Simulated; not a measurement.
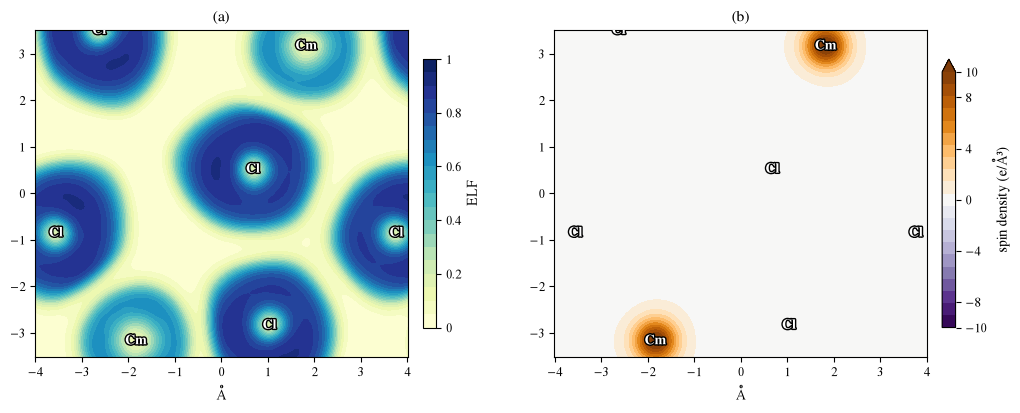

Figure. CmCl3. (a) ELF; (b) spin density (up minus down) on the (001) plane of the conventional cell.

Space group P6₃/m; a generated structure, not necessarily the stable one; the SCF solution may not be the lowest one; no Hubbard U on the f states and no spin–orbit coupling; spin-polarised.

Computed with Kohn-Sham DFT of a periodic cell, PBE, built-in PAW.

Core electrons are frozen (PAW), and the valence fields are smoothed inside the atomic spheres.

Question: Describe what can be read from this map.

Answer: The plane passes through Cm and Cl nuclei. Cm–Cl (2.89 Å): the ELF peaks at about 0.90 in the valence shell of Cl, 0.8 Å from its nucleus, and drops to about 0.10 between the two atoms: no shared electron pair shows on this line. The features right at Cm lie inside the PAW spheres, where the map follows smoothed inner orbitals and isn't to be read closely. The spin density sits on Cm: +6.7 μB (×2) in one cell of 8 atoms: parallel moments (a ferromagnetic arrangement) in this solution. The cell of the calculation (8 atoms) carries 14.0 μB of net spin moment.

The PBE single point behind this (8 atoms in its input) took 8.2 s on 4 threads of Arm Neoverse V2, with a peak memory of 0.75 GiB. The command was `dft run input.yaml --threads 4 --pin off --max-ram 10240MiB --backend cpu --events-out ev --progress --plain --runs-dir out`. The host was shared, so the time is rough. The program was a development build.
